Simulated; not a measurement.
H4OSi···SiH4

Input file:

```
crystal:
  periodic: [false, false, false]
  atoms:
    - {symbol: Si, position_ang: [-0.689895, -1.392608, 0.050695]}
    - {symbol: Si, position_ang: [1.098530, 1.984774, -0.294654]}
    - {symbol: H, position_ang: [-0.809073, -1.064349, -1.387456]}
    - {symbol: H, position_ang: [-0.886652, -0.161964, 0.868239]}
    - {symbol: O, position_ang: [-1.861127, -2.510752, 0.356947]}
    - {symbol: H, position_ang: [1.414725, 0.564410, -0.601049]}
    - {symbol: H, position_ang: [0.667913, -1.925642, 0.346574]}
    - {symbol: H, position_ang: [1.111478, 2.186575, 1.175536]}
    - {symbol: H, position_ang: [2.125047, 2.853125, -0.925217]}
    - {symbol: H, position_ang: [-0.240746, 2.321735, -0.837334]}
    - {symbol: H, position_ang: [-1.930100, -2.855303, 1.247719]}
basis:
  gaussian: {orbitals: def2-TZVPP}
hamiltonian: {xc: pbe0, dispersion: d4}
output: {orbitals: {seedname: orbitals}}
```

Command:

```sh
dft run in.yaml --threads 4 --pin off --events-out ev --progress --plain --max-ram 9574MiB
```

The product side of a reaction path; geometry: PBE0-D4/def2-TZVP.

These are results of RKS PBE0-D4/def2-TZVPP, not measurements.

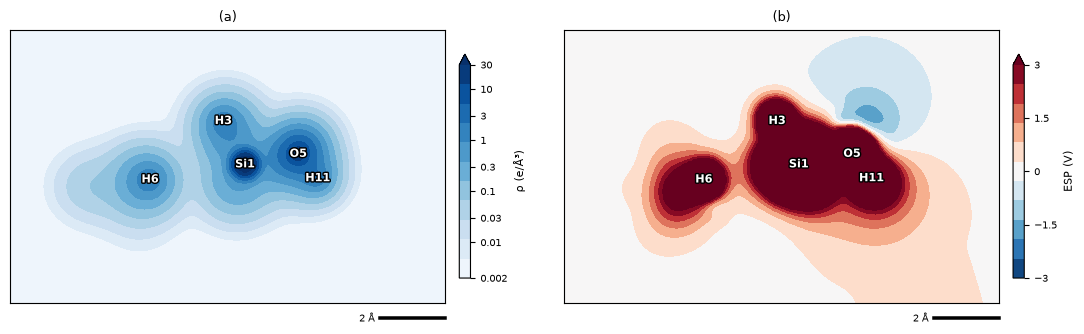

Figure 1. (a) total electron density; (b) molecular electrostatic potential on the plane of atoms Si1, O5 and H11.

Read the bonding off the picture.

Atoms in the plane: Si, H and O.
Si1···H6 (2.95 Å): the density falls to about 0.04 e/Å³ on the way; a non-bonded, intermolecular contact.
Si–O (1.65 Å): ρ at the midpoint is about 1.2 e/Å³.
O–H (0.96 Å): ρ at the midpoint is about 3.8 e/Å³.
Si–H (1.48 Å): ρ is about 0.83 e/Å³ halfway.
Outside the dense part of the complex the potential is most negative (−1.6 V) near O5.

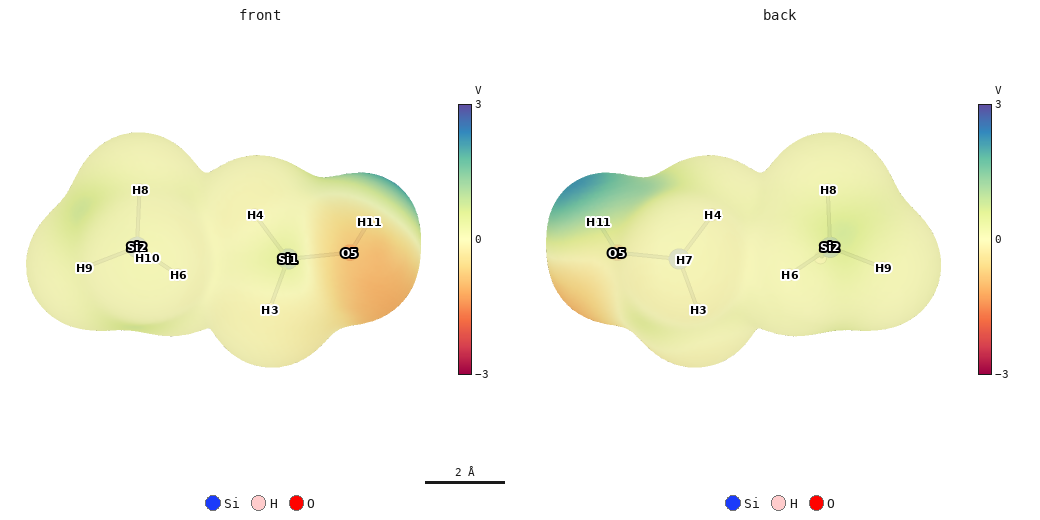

Figure 2. The electrostatic potential painted on the density surface at 0.001 e/bohr³, seen from the front and from behind; red is negative and blue positive.

Where is the surface potential most negative and most positive?

The most negative region (about −1.1 V) lies over O5, the most positive (about +2.1 V) over H11. O5 is a likely acceptor of a hydrogen bond.

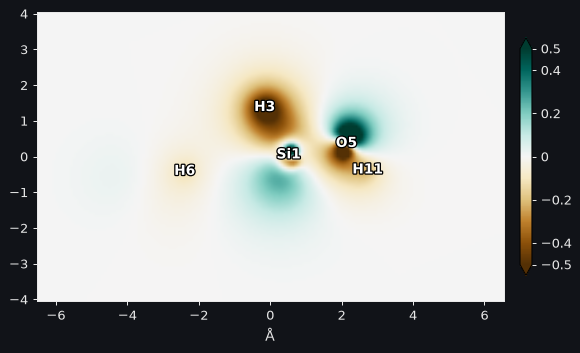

Figure 3. The HOMO−1 on the plane of atoms Si1, O5 and H11 (values in Å⁻³ᐟ²; the overall sign is arbitrary).

Where does this orbital lie, and at what energy?

It lies mainly on Si1 (about 30 %), H3 (about 25 %), O5 (about 20 %), H7 (about 10 %) and H4 (about 10 %). Its energy is −9.31 eV.

Time and hardware: the PBE0-D4/def2-TZVPP run behind this (11 atoms in its input) took 1.9 s of wall time on 4 threads of Arm Neoverse V1. The host was shared, so the time is rough. The program was a development build.
